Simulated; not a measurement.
## C on Nb(110): change of the work function

Wanted: Δφ(θ) for C/Nb(110), starting from the hollow site.

Program: an electronic-structure code. Level of theory: plane-wave DFT, LDA, built-in PAW, in the first sound run; inputs show where later runs differ. Results are calculated unless marked as measured.

**1. Starting point**

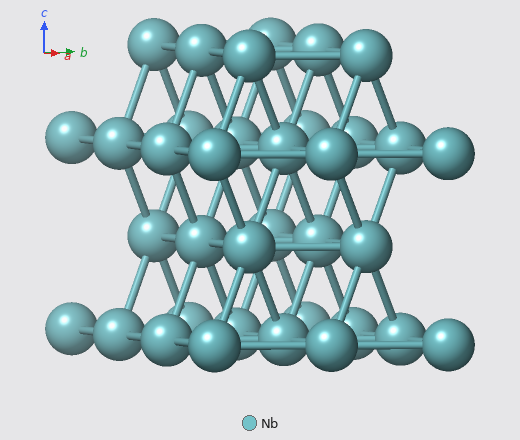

Start, viewed from the side, with the c axis up; niobium teal. 3×2×1 cells are drawn. Some periodic images of atoms are drawn too.

The cell holds 4 atoms: 4 Nb. Its edges and angles: a = 2.858 Å, b = 2.858 Å, c = 25.000 Å, α = 90.0°, β = 90.0°, γ = 70.5°. Vacuum lies along c.

**2. The clean slab**

The bare slab comes first, as the zero from which every change is counted. The two lowest layers are held at bulk places and the upper ones relax. The dipole correction removes the false field that a one-sided slab makes across the periodic vacuum, so each face gets a flat vacuum level of its own.

Contents of input.yaml:

```yaml
crystal:
  lattice:
    - [2.3334523779, -1.65, 0.0]
    - [2.3334523779, 1.65, 0.0]
    - [0.0, 0.0, 25.0003571337]
  atoms:
    - { symbol: Nb, position: [0.0, 0.0, 0.3599948573] }
    - { symbol: Nb, position: [0.5, 0.5, 0.4533316191] }
    - { symbol: Nb, position: [0.0, 0.0, 0.5466683809] }
    - { symbol: Nb, position: [0.5, 0.5, 0.6400051427] }
kpoints:
  mp_grid: { grid: [11, 11, 1] }
hamiltonian:
  xc: lda
scf:
  occupations: { method: fermi_dirac, width: 0.1 }
  convergence: { dr2_threshold: 1.0e-08 }
efield:
  axis: 3
  dipole_correction: true
  ramp_position: 0.97
  ramp_width: 0.06
relax:
  f_tol: 0.02
  max_steps: 60
  constraints: [{ sites: [0, 1] }]
output:
  write_potential: true
  write_density: true
  volumetric_format: npy
```

The run is started by

```bash
> dft run input.yaml --threads 4 --pin off --max-ram 12288MiB --backend cpu --events-out ev --progress --plain --runs-dir out
```

Numbers of over 12 decimals in the logs are rounded to 6 here.

The log of the run:

```text
Engine: dft, aarch64-unknown-linux-gnu
Pseudopotentials: kind: paw
Pseudopotential: Nb, paw, valence charge 13, recommended cutoff 420 eV (normal), Nb.paw
Functional definition: SPW92
  exchange = slater_x
  correlation = pw_c
Crystal: 4 atoms, lattice volume = 192.513 Å³
Basis set: ecut = 420 eV, 3769 PW (Γ)
Bands: 32, of which v1, the nominal top of the filled ones, is band 26 counted from 1 (25 counted from 0)
Symmetry: 4 space group operations
k-points: 36 of 121
Non-local potential: Nb, projectors of the file, l = 0: 3, l = 1: 2, l = 2: 2, l = 3: 1
PAW form: soft (Blöchl's): semilocal exchange-correlation on the pseudo side does not see the compensation charge
PAW frozen core: Nb, regenerated for the run's functional, and the local potential with it (the file was generated under x = pbe(κ = 0.804, μ = 0.219515), c = pbe(β = 0.066725))
PAW one-centre angular grid: Nb, 590 points (default); XC on 64 Gauss nodes
Initial density: superposition of atomic densities (neutral atoms: chi_scale 0, normalization atom), corrected by the library's trained network
Initial wavefunctions: pseudopotential atomic-orbital guess
Functional: x = slater, c = lda
SCF iter   1: F=—  HF=-17768.071289 eV  |F-HF|=—  |Δ(HF+E_count)|=         —  Δρ=1.03e-2  dr2=3.32e0  ethr=1.77e-3  p=0.000 e·Å  D=2.85e-14 V/Å  ΔV_dip=-0.00 eV  dr2_dipole=1.32e-7  V_vac-E_F(+/−)=5.16/5.16 eV  ⟨swp⟩=7.8  Hψ=5511  notcnv=0
efield: sawtooth ramp at fractional position 0.9700 (set: `efield.ramp_position`, or a place that a band, a saddle search or an elastic batch's reference lends), width 0.0600; the density the first Hamiltonian is built on has a dipole p = 0.000 e·Å; the dipole correction subtracts the counter field D = 2.85e-14 V/Å, which shifts the + side's vacuum level by -0.00 eV against the − side's; the planar-averaged density in the ramp window peaks in size at 3.8e-6 e/Å³
preconditioner: auto → LDOS  [metal: Δε(μ)=0.028 eV  Ē_g=3.346 eV  σ=0.100 eV  W_gap=0.07  n_scr=16 (ndim 8)  ℏωp=12.0 eV  f_vac=0.550  D(μ)=5.53/eV (n_scr^D=18)  β→1.0]
SCF iter   2: F=—  HF=-17767.966962 eV  |F-HF|=—  |Δ(HF+E_count)|=   1.04e-1  Δρ=2.48e-3  dr2=4.99e-2  ethr=1.77e-3  p=0.000 e·Å  D=3.78e-5 V/Å  ΔV_dip=-0.00 eV  dr2_dipole=3.02e-7  V_vac-E_F(+/−)=4.78/4.78 eV  ⟨swp⟩=1.8  Hψ=1489  notcnv=0
SCF iter   3: F=—  HF=-17767.965590 eV  |F-HF|=—  |Δ(HF+E_count)|=   1.37e-3  Δρ=7.77e-4  dr2=8.63e-3  ethr=9.59e-5  p=0.000 e·Å  D=4.40e-6 V/Å  ΔV_dip=-0.00 eV  dr2_dipole=4.31e-9  V_vac-E_F(+/−)=4.80/4.80 eV  ⟨swp⟩=2.4  Hψ=1673  notcnv=0
SCF iter   4: F=—  HF=-17767.965197 eV  |F-HF|=—  |Δ(HF+E_count)|=   3.94e-4  Δρ=1.77e-4  dr2=2.01e-4  ethr=1.66e-5  p=0.000 e·Å  D=3.87e-6 V/Å  ΔV_dip=-0.00 eV  dr2_dipole=4.25e-11  V_vac-E_F(+/−)=4.78/4.78 eV  ⟨swp⟩=2.0  Hψ=1447  notcnv=0
SCF iter   5: F=—  HF=-17767.965197 eV  |F-HF|=—  |Δ(HF+E_count)|=   7.55e-7  Δρ=4.30e-5  dr2=2.99e-6  ethr=3.86e-7  p=0.000 e·Å  D=1.14e-6 V/Å  ΔV_dip=-0.00 eV  dr2_dipole=1.45e-10  V_vac-E_F(+/−)=4.78/4.78 eV  ⟨swp⟩=2.1  Hψ=1573  notcnv=0
SCF iter   6: F=—  HF=-17767.965050 eV  |F-HF|=—  |Δ(HF+E_count)|=   1.48e-4  Δρ=1.40e-5  dr2=3.78e-7  ethr=5.76e-9  p=0.000 e·Å  D=6.56e-7 V/Å  ΔV_dip=-0.00 eV  dr2_dipole=7.26e-12  V_vac-E_F(+/−)=4.78/4.78 eV  ⟨swp⟩=3.1  Hψ=2294  notcnv=0
SCF iter   7: F=—  HF=-17767.965050 eV  |F-HF|=—  |Δ(HF+E_count)|=   2.23e-7  Δρ=5.19e-6  dr2=1.21e-7  ethr=7.27e-10  p=0.000 e·Å  D=5.70e-8 V/Å  ΔV_dip=-0.00 eV  dr2_dipole=1.29e-11  V_vac-E_F(+/−)=4.78/4.78 eV  ⟨swp⟩=2.6  Hψ=2069  notcnv=0
SCF iter   8: F=-17767.965050 eV  HF=-17767.965050 eV  |F-HF|=4.39e-9  |Δ(HF+E_count)|=   4.38e-9  Δρ=1.27e-6  dr2=3.06e-9  ethr=1.92e-11  p=0.000 e·Å  D=7.35e-8 V/Å  ΔV_dip=-0.00 eV  dr2_dipole=9.65e-14  V_vac-E_F(+/−)=4.78/4.78 eV  ⟨swp⟩=8.6  Hψ=9220  notcnv=0
SCF 1 converged in 8 iterations: F = -17767.965050 eV  dr2 = 3.06e-9
  greatest PAW one-centre occupation: 0.997 electrons in one spin orbital (limit 2), on the Nb atom at site 1 (counted from 0), in its partial waves of l = 0
relax step   1: F+E_penalty+E_count = -17767.96504983 eV  Δ(F+E_penalty+E_count) = +0.000e0 eV  max|allowed force component| = 8.227e-1 eV/Å  Δτ_max = 0.0000 Å  (8 SCF iters, accepted)
Initial density: handed on by an earlier stage of this run
Initial wavefunctions: those handed on with the density
iter 1 solved again at ethr=2.01e-3 eV; its pass at ethr=3.10e-3 eV (dr2=1.05e0 eV) is discarded
SCF iter   1: F=—  HF=-17768.136843 eV  |F-HF|=—  |Δ(HF+E_count)|=         —  Δρ=1.14e-2  dr2=9.99e-1  ethr=2.01e-3  p=0.000 e·Å  D=2.30e-7 V/Å  ΔV_dip=-0.00 eV  dr2_dipole=5.17e-3  V_vac-E_F(+/−)=4.81/4.81 eV  ⟨swp⟩=1.1  Hψ=4394  notcnv=0
efield: sawtooth ramp at fractional position 0.9700 (set: `efield.ramp_position`, or a place that a band, a saddle search or an elastic batch's reference lends), width 0.0600; the density the first Hamiltonian is built on has a dipole p = 0.000 e·Å; the dipole correction subtracts the counter field D = 2.30e-7 V/Å, which shifts the + side's vacuum level by -0.00 eV against the − side's; the planar-averaged density in the ramp window peaks in size at 1.5e-6 e/Å³
preconditioner: auto → LDOS  [metal: Δε(μ)=0.016 eV  Ē_g=3.413 eV  σ=0.100 eV  W_gap=0.04  n_scr=16 (ndim 8)  ℏωp=12.0 eV  f_vac=0.557  D(μ)=4.90/eV (n_scr^D=16)  β→1.0]
SCF iter   2: F=—  HF=-17768.073873 eV  |F-HF|=—  |Δ(HF+E_count)|=   6.30e-2  Δρ=5.07e-3  dr2=1.93e-1  ethr=1.92e-3  p=0.010 e·Å  D=9.69e-3 V/Å  ΔV_dip=-0.24 eV  dr2_dipole=1.50e-3  V_vac-E_F(+/−)=4.54/4.78 eV  ⟨swp⟩=2.4  Hψ=1749  notcnv=0
SCF iter   3: F=—  HF=-17768.055610 eV  |F-HF|=—  |Δ(HF+E_count)|=   1.83e-2  Δρ=2.00e-3  dr2=3.46e-2  ethr=3.72e-4  p=0.004 e·Å  D=3.82e-3 V/Å  ΔV_dip=-0.10 eV  dr2_dipole=7.21e-4  V_vac-E_F(+/−)=4.70/4.79 eV  ⟨swp⟩=2.9  Hψ=2207  notcnv=0
SCF iter   4: F=—  HF=-17768.050385 eV  |F-HF|=—  |Δ(HF+E_count)|=   5.23e-3  Δρ=4.79e-4  dr2=1.74e-3  ethr=6.65e-5  p=0.005 e·Å  D=4.65e-3 V/Å  ΔV_dip=-0.12 eV  dr2_dipole=3.57e-7  V_vac-E_F(+/−)=4.67/4.79 eV  ⟨swp⟩=2.5  Hψ=1830  notcnv=0
SCF iter   5: F=—  HF=-17768.050345 eV  |F-HF|=—  |Δ(HF+E_count)|=   4.03e-5  Δρ=1.09e-4  dr2=3.32e-5  ethr=3.35e-6  p=0.005 e·Å  D=4.80e-3 V/Å  ΔV_dip=-0.12 eV  dr2_dipole=1.59e-7  V_vac-E_F(+/−)=4.67/4.79 eV  ⟨swp⟩=2.1  Hψ=1564  notcnv=0
SCF iter   6: F=—  HF=-17768.050359 eV  |F-HF|=—  |Δ(HF+E_count)|=   1.48e-5  Δρ=3.42e-5  dr2=6.80e-6  ethr=6.39e-8  p=0.005 e·Å  D=4.66e-3 V/Å  ΔV_dip=-0.12 eV  dr2_dipole=1.51e-6  V_vac-E_F(+/−)=4.67/4.78 eV  ⟨swp⟩=3.2  Hψ=2273  notcnv=0
[...]
SCF iter   4: F=—  HF=-17768.049053 eV  |F-HF|=—  |Δ(HF+E_count)|=   4.68e-3  Δρ=4.93e-4  dr2=2.01e-3  ethr=3.75e-5  p=0.004 e·Å  D=3.95e-3 V/Å  ΔV_dip=-0.10 eV  dr2_dipole=3.42e-4  V_vac-E_F(+/−)=4.69/4.79 eV  ⟨swp⟩=2.1  Hψ=1821  notcnv=0
SCF iter   5: F=—  HF=-17768.048822 eV  |F-HF|=—  |Δ(HF+E_count)|=   2.31e-4  Δρ=1.00e-4  dr2=1.44e-4  ethr=3.87e-6  p=0.004 e·Å  D=3.77e-3 V/Å  ΔV_dip=-0.09 eV  dr2_dipole=3.80e-5  V_vac-E_F(+/−)=4.69/4.79 eV  ⟨swp⟩=3.1  Hψ=2096  notcnv=0
SCF iter   6: F=—  HF=-17768.048823 eV  |F-HF|=—  |Δ(HF+E_count)|=   1.73e-6  Δρ=2.79e-5  dr2=3.26e-6  ethr=2.76e-7  p=0.004 e·Å  D=3.56e-3 V/Å  ΔV_dip=-0.09 eV  dr2_dipole=4.39e-9  V_vac-E_F(+/−)=4.70/4.79 eV  ⟨swp⟩=1.4  Hψ=1308  notcnv=0
SCF iter   7: F=—  HF=-17768.048676 eV  |F-HF|=—  |Δ(HF+E_count)|=   1.47e-4  Δρ=8.74e-6  dr2=1.58e-7  ethr=6.27e-9  p=0.004 e·Å  D=3.45e-3 V/Å  ΔV_dip=-0.09 eV  dr2_dipole=9.44e-9  V_vac-E_F(+/−)=4.70/4.79 eV  ⟨swp⟩=2.4  Hψ=1828  notcnv=0
SCF iter   8: F=—  HF=-17768.048676 eV  |F-HF|=—  |Δ(HF+E_count)|=   9.85e-8  Δρ=1.92e-6  dr2=1.40e-8  ethr=1.92e-11  p=0.004 e·Å  D=3.42e-3 V/Å  ΔV_dip=-0.09 eV  dr2_dipole=2.46e-9  V_vac-E_F(+/−)=4.70/4.79 eV  ⟨swp⟩=10.8  Hψ=9082  notcnv=0
SCF iter   9: F=-17768.048676 eV  HF=-17768.048676 eV  |F-HF|=1.03e-9  |Δ(HF+E_count)|=   6.33e-9  Δρ=7.17e-7  dr2=2.47e-9  ethr=1.92e-11  p=0.004 e·Å  D=3.41e-3 V/Å  ΔV_dip=-0.09 eV  dr2_dipole=5.61e-10  V_vac-E_F(+/−)=4.70/4.79 eV  ⟨swp⟩=9.3  Hψ=7769  notcnv=0
SCF 3 converged in 9 iterations: F = -17768.048676 eV  dr2 = 2.47e-9
relax step   3: F+E_penalty+E_count = -17768.04867624 eV  Δ(F+E_penalty+E_count) = +1.533e-3 eV  max|allowed force component| = 3.923e-1 eV/Å  Δτ_max = 0.1550 Å  (9 SCF iters, rejected (line search))
[...]
relax step   4: F+E_penalty+E_count = -17768.06452240 eV  Δ(F+E_penalty+E_count) = -1.431e-2 eV  max|allowed force component| = 3.594e-2 eV/Å  Δτ_max = 0.0723 Å  (9 SCF iters, accepted)
SCF iter   1: F=—  HF=-17768.065437 eV  |F-HF|=—  |Δ(HF+E_count)|=         —  Δρ=1.10e-3  dr2=1.57e-2  ethr=4.08e-4  p=0.004 e·Å  D=3.71e-3 V/Å  ΔV_dip=-0.09 eV  dr2_dipole=1.79e-3  V_vac-E_F(+/−)=4.70/4.79 eV  ⟨swp⟩=2.1  Hψ=1874  notcnv=0
efield: sawtooth ramp at fractional position 0.9700 (set: `efield.ramp_position`, or a place that a band, a saddle search or an elastic batch's reference lends), width 0.0600; the density the first Hamiltonian is built on has a dipole p = 0.004 e·Å; the dipole correction subtracts the counter field D = 3.71e-3 V/Å, which shifts the + side's vacuum level by -0.09 eV against the − side's; the planar-averaged density in the ramp window peaks in size at 4.1e-7 e/Å³
preconditioner: auto → LDOS  [metal: Δε(μ)=0.030 eV  Ē_g=3.398 eV  σ=0.100 eV  W_gap=0.07  n_scr=16 (ndim 8)  ℏωp=12.0 eV  f_vac=0.561  D(μ)=4.99/eV (n_scr^D=16)  β→1.0]
SCF iter   2: F=—  HF=-17768.064831 eV  |F-HF|=—  |Δ(HF+E_count)|=   6.07e-4  Δρ=2.67e-4  dr2=4.70e-4  ethr=3.01e-5  p=0.004 e·Å  D=4.12e-3 V/Å  ΔV_dip=-0.10 eV  dr2_dipole=1.57e-5  V_vac-E_F(+/−)=4.68/4.79 eV  ⟨swp⟩=1.0  Hψ=1441  notcnv=0
SCF iter   3: F=—  HF=-17768.064810 eV  |F-HF|=—  |Δ(HF+E_count)|=   2.09e-5  Δρ=1.26e-4  dr2=1.41e-4  ethr=9.04e-7  p=0.004 e·Å  D=3.80e-3 V/Å  ΔV_dip=-0.10 eV  dr2_dipole=1.67e-5  V_vac-E_F(+/−)=4.69/4.79 eV  ⟨swp⟩=3.2  Hψ=2291  notcnv=0
SCF iter   4: F=—  HF=-17768.064797 eV  |F-HF|=—  |Δ(HF+E_count)|=   1.32e-5  Δρ=4.51e-5  dr2=1.35e-5  ethr=2.70e-7  p=0.004 e·Å  D=3.88e-3 V/Å  ΔV_dip=-0.10 eV  dr2_dipole=3.52e-7  V_vac-E_F(+/−)=4.69/4.79 eV  ⟨swp⟩=2.2  Hψ=1555  notcnv=0
SCF iter   5: F=—  HF=-17768.064798 eV  |F-HF|=—  |Δ(HF+E_count)|=   1.51e-6  Δρ=1.05e-5  dr2=1.03e-6  ethr=2.59e-8  p=0.004 e·Å  D=3.88e-3 V/Å  ΔV_dip=-0.10 eV  dr2_dipole=9.55e-8  V_vac-E_F(+/−)=4.69/4.79 eV  ⟨swp⟩=2.1  Hψ=1403  notcnv=0
SCF iter   6: F=—  HF=-17768.064649 eV  |F-HF|=—  |Δ(HF+E_count)|=   1.49e-4  Δρ=2.57e-6  dr2=4.48e-8  ethr=1.98e-9  p=0.004 e·Å  D=3.87e-3 V/Å  ΔV_dip=-0.10 eV  dr2_dipole=4.24e-9  V_vac-E_F(+/−)=4.69/4.79 eV  ⟨swp⟩=2.1  Hψ=1537  notcnv=0
SCF iter   7: F=-17768.064649 eV  HF=-17768.064649 eV  |F-HF|=9.53e-10  |Δ(HF+E_count)|=   3.81e-9  Δρ=8.66e-7  dr2=2.86e-9  ethr=1.92e-11  p=0.004 e·Å  D=3.86e-3 V/Å  ΔV_dip=-0.10 eV  dr2_dipole=3.05e-10  V_vac-E_F(+/−)=4.69/4.79 eV  ⟨swp⟩=10.0  Hψ=8463  notcnv=0
SCF 5 converged in 7 iterations: F = -17768.064649 eV  dr2 = 2.86e-9
relax step   5: F+E_penalty+E_count = -17768.06464924 eV  Δ(F+E_penalty+E_count) = -1.268e-4 eV  max|allowed force component| = 1.013e-2 eV/Å  Δτ_max = 0.0149 Å  (7 SCF iters, accepted)
NSCF: frozen V_eff on 36 k-points
the band table was solved once a step of the walk had ended and its energy, with any forces and stress, was formed, with the checks that follow a solve (5580 applications of the Hamiltonian). They found nothing against the state; the energy, forces and stress were not computed again (output.eigenvalues in the input reference)
WARN: The output density's exchange-correlation potential varies sharply where the density is thin. Do not read a vacuum level from v_tot or v_xc, or from such a field of the output density. On a cell that repeats whose density bears no net charge and no dipole along the vacuum's axis use v_es (v_loc + v_h of the components); under efield.dipole_correction with no amplitude use v_es + v_field, which holds any externa [...]
SCF converged after 7 iterations
Free energy (F): -17768.064649 eV
Harris-Foulkes:  -17768.064649 eV  (|F-HF|=9.53e-10)
Internal energy: -17767.898726 eV  (E = F + TS)
E sigma→0 (E₀):  -17767.981687 eV
Entropy (-TS):   -0.165924 eV (-41.481 meV/atom)
Fermi energy:    3.743329 eV
Dipole field:    D = 0.003837 V/Å  (p = 0.004083 e·Å, saw-weighted, corrected)
Work function:   Φ+ = 4.6912 eV   Φ− = 4.7872 eV
Levels:          The Fermi level and band energies are counted from a zero that moves with the ramp; work functions are not
--- Per-component energies (eV) ---
  E_band       = -1001.895131
  E_kinetic    = 1579.443375
  E_local      = -58059.872990  (includes V_loc(G=0)·N_el)
  E_nonlocal   = 500.807471
  E_hartree    = 28135.091107
  E_xc         = -695.095071
  E_vxc        = -847.119982  (∫ρ·V_xc dr)
  E_paw        = -11861.386019  (= ΣΔE_a)
  E_vpaw       = -445.348716  (= ΣTr[D̂ρ^β])
  E_aug_tail   = 0.000023  (compensation charges beyond the density's cutoff)
  E_efield     = 0.000008  (sawtooth field / dipole correction)
  E_vefield    = 0.015726  (∫n·V_field dr)
  E_ewald      = 22631.410593
  E_core_change = 1.702777  (= ΣΔE_core)
  E_smearing   = -0.165924  (= −TS)
  E_closure    = 0.000000  (closes the sum)
  Σ components = -17768.064649   (vs F -17768.064649, Δ=0.00e0)
--- Forces (eV/Å), atoms counted from 1 ---
  atom   1  Nb     0.00000000     0.00000000     0.83725831
  atom   2  Nb     0.00000000     0.00000000    -0.85504261
  atom   3  Nb     0.00000000     0.00000000     0.00760606
  atom   4  Nb     0.00000000     0.00000000     0.01012576
  max |Σ_I F_I| component: 5.25e-5 eV/Å
--- Band table (eV; the first three rows and the last of 36) ---
  k-point 0: bands = [... 22 lower, 3.1760, 3.2615, 3.4122, 3.9192, 4.0074, 4.0760, 4.5360, 5.4300, ... 2 higher]
  k-point 1: bands = [... 22 lower, 3.1261, 3.1757, 3.3238, 3.7945, 4.0675, 4.2169, 4.2935, 5.2505, ... 2 higher]
  k-point 2: bands = [... 22 lower, 2.8863, 3.0246, 3.2371, 3.4208, 3.6063, 4.3029, 4.7107, 4.7685, ... 2 higher]
  k-point 35: bands = [... 22 lower, 2.0840, 3.0403, 3.3419, 4.9648, 5.2960, 6.1124, 6.1395, 6.4137, ... 2 higher]
--- Relaxed structure (5 steps of the walk, 4 accepted, 0 SCFs on fresh bases) ---
  F+E_penalty+E_count = -17768.06464924 eV   max|allowed force component| = 1.013e-2 eV/Å
  atoms:
    - { symbol: Nb, position: [0.0, 0.0, 0.359995] }
    - { symbol: Nb, position: [0.5, 0.5, 0.4533316191] }
    - { symbol: Nb, position: [0.0, 0.0, 0.544188] }
    - { symbol: Nb, position: [0.5, 0.5, 0.629889] }
```

Run time: 24 s. Hardware: 4 threads of Arm Neoverse V1, shared host; peak memory 0.52 GiB.

The steps of the relaxation:

| step | energy less that of the first step (eV) | largest force component (eV/Å) |
| --- | --- | --- |
| 1 | 0.0000 | 0.8227 |
| 2 | -0.0852 | 0.4309 |
| 3 | -0.0836 | 0.3923 |
| 4 | -0.0995 | 0.0359 |
| 5 | -0.0996 | 0.0101 |

Relaxation step 3 was tried and not accepted.

Forces are held to the 4 operations that the run works with; a distortion that breaks them can't arise in this run.

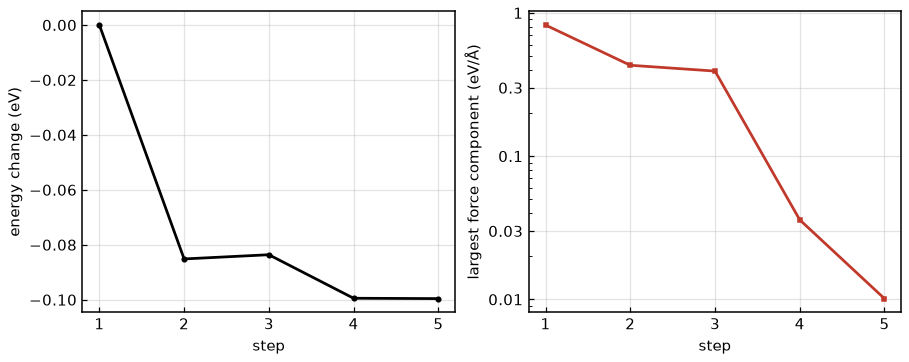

Energy and largest force along the relaxation.

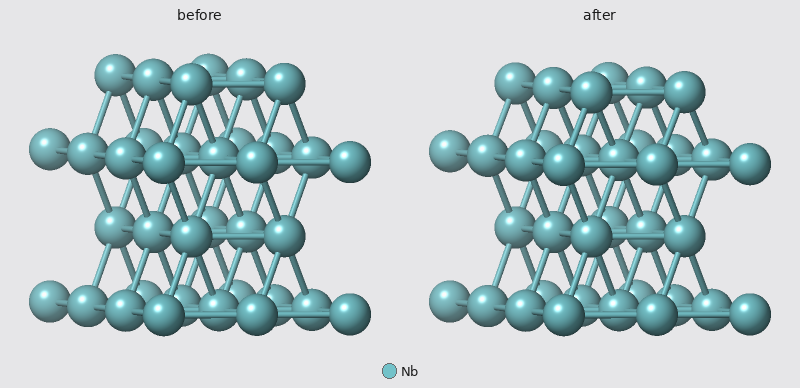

Before and after, at one scale.

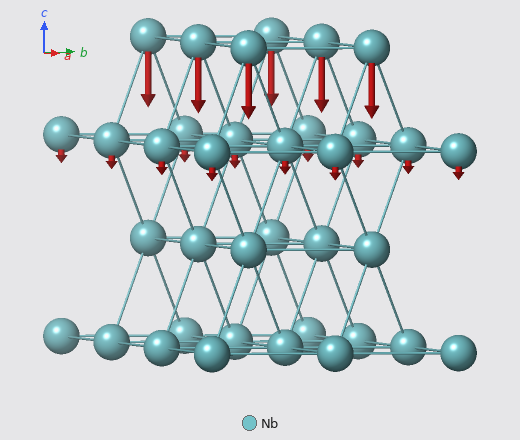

Displacements in the relaxation, exaggerated; the longest in the cell stands for 0.25 Å. 3×2×1 cells are drawn. Some periodic images of atoms are drawn too.

The atoms that moved most (Å):

| atom | dx | dy | dz | length |
| --- | --- | --- | --- | --- |
| Nb4 | 0.000 | 0.000 | -0.253 | 0.253 |
| Nb3 | 0.000 | 0.000 | -0.062 | 0.062 |

The relaxed structure:

```xyz
4
Lattice="2.3335 -1.6500 0.0000 2.3335 1.6500 0.0000 0.0000 0.0000 25.0004" Properties=species:S:1:pos:R:3
Nb    0.0000    0.0000    9.0000
Nb    2.3335    0.0000   11.3335
Nb    0.0000    0.0000   13.6049
Nb    2.3335    0.0000   15.7475
```

Numbers from this step:

```
energy at zero smearing        : -17767.9817 eV
work function, upper face      : 4.691 eV
work function, lower face      : 4.787 eV
dipole along the normal        : 0.004083 e·Å
step between the vacuum levels : -0.09594 eV
```

Running mean over 2.333 Å of the planar mean; the ramp of the sawtooth is left out. Electron's electrostatic potential energy less the Fermi level against z:

| z (Å) | electron's electrostatic potential energy less the Fermi level (eV) |
| --- | --- |
| 4 | 4.79 |
| 5 | 4.77 |
| 6 | 4.60 |
| 7 | 3.05 |
| 8 | -5.65 |
| 9 | -10.8 |
| 10 | -10.8 |
| 11 | -10.7 |
| 12 | -11.2 |
| 13 | -11.2 |
| 14 | -11.6 |
| 15 | -12.5 |
| 16 | -10.6 |
| 17 | -2.92 |
| 18 | 3.72 |
| 19 | 4.59 |
| 20 | 4.68 |
| 21 | 4.69 |

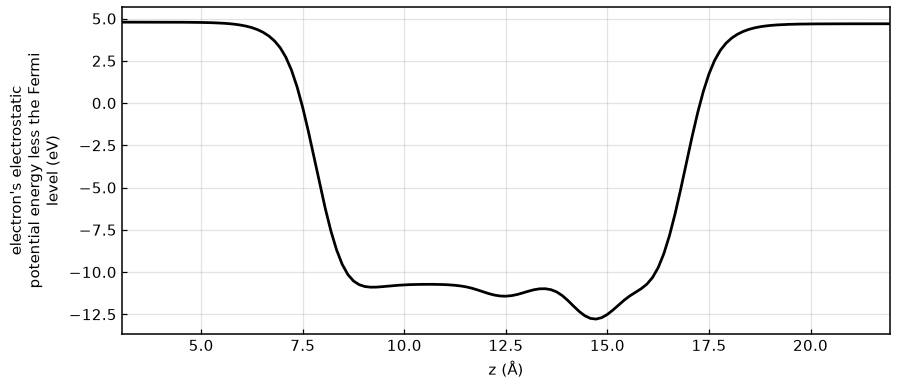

Electron's electrostatic potential energy less the Fermi level, plotted against z.

The relaxation took 5 steps and lowered the energy by 0.100 eV; the largest force on the free atoms ends at 0.010 eV/Å.

The work function of the upper face is 4.69 eV.

[end of part 1 of 6]

[Logs are printed without paths, hosts, clocks, repeated set-up lines and the standing remarks that a program may print on its own settings, such as how far it seeks lower states.]

[Hosts, paths, dates, database ids (printed as entryN), source tags and the programs' standing remarks are cut or masked in the printed files.]

[Maps of the electrostatic potential energy from the program leave out the sawtooth potential of an applied field or a dipole correction, so their vacuum need not be flat; planar profiles and work functions include it.]
